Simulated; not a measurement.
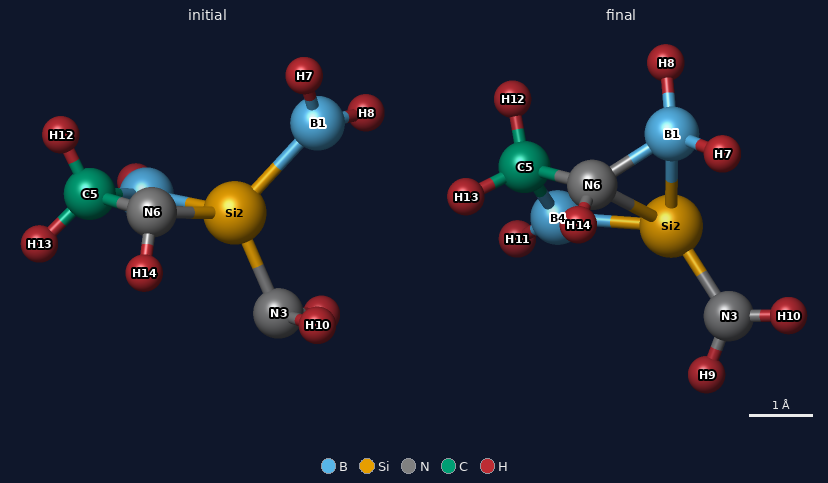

The structure of CH$_{8}$B$_{2}$N$_{2}$Si before (left) and after (right) a relaxation, at one scale.

The picture is a ball-and-stick view, seen face on.

The run was meant to prepare an end point of a later path (torsion) calculation, from a guessed geometry; whether the relaxed structure still is that end point isn't judged here.

Level of theory: RKS PBE/6-31G*.

Input
```yaml
crystal:
  periodic: [false, false, false]
  atoms:
    - { symbol: B, position_ang: [0.1049, -2.2067, 0.4115] }
    - { symbol: Si, position_ang: [0.1928, -0.2315, 0.3239] }
    - { symbol: "N", position_ang: [1.1682, 0.5116, 1.5945] }
    - { symbol: B, position_ang: [-1.3524, 0.74, -0.0354] }
    - { symbol: C, position_ang: [-0.6652, 1.0464, -1.4487] }
    - { symbol: "N", position_ang: [0.6219, 0.3879, -1.279] }
    - { symbol: H, position_ang: [0.2655, -2.7977, -0.5731] }
    - { symbol: H, position_ang: [-0.3476, -2.6619, 1.3579] }
    - { symbol: H, position_ang: [0.7833, 0.2438, 2.5631] }
    - { symbol: H, position_ang: [2.1419, 0.0566, 1.5789] }
    - { symbol: H, position_ang: [-2.4685, 0.9678, 0.5114] }
    - { symbol: H, position_ang: [-1.2101, 0.6301, -2.2697] }
    - { symbol: H, position_ang: [-0.588, 2.1777, -1.5818] }
    - { symbol: H, position_ang: [1.3403, 1.1068, -1.1246] }
basis:
  gaussian: { orbitals: "6-31G*" }
hamiltonian:
  xc: pbe
relax:
  f_tol: 0.015
  max_steps: 40
```

Command:
```bash
dft run input.yaml --threads 2 --pin off --max-ram 3072MiB --backend cpu --events-out ev --progress --plain --runs-dir out
```

**Describe what moved and what it gained.**

The relaxation stopped without meeting its thresholds, so the last structure isn't shown to be converged. It used up its limit of 40 steps. The largest move after the best rigid fit is that of H8, 2.22 Å. By element the largest moves are H 2.22 Å, B 1.11 Å, Si 0.76 Å, N 0.67 Å, C 0.60 Å. Among the contacts that change: B1–N6 3.140 → 1.517 Å, Si2–N6 1.771 → 2.091 Å, B1–Si2 1.979 → 2.091 Å, Si2–B4 1.860 → 1.965 Å. New bonds form: B1–N6 (3.14 → 1.52 Å). Bond angles that change, for instance: B1–Si2–N6 113.6° → 42.5°, B1–Si2–B4 119.5° → 102.7°, N3–Si2–B4 112.2° → 126.5°. After 36 accepted moves (39 points after the start) the energy has fallen by 2.400 eV. Largest force component: 3.6 eV/Å at the start, 0.054 eV/Å at the end. The line search rejected the trial steps at points 8, 16, 32 of the run, counted from 0. Cost: 56 s on 2 threads of Intel(R) Xeon(R) 6975P-C (Granite Rapids), with other jobs on the host, peak memory 0.17 GiB.
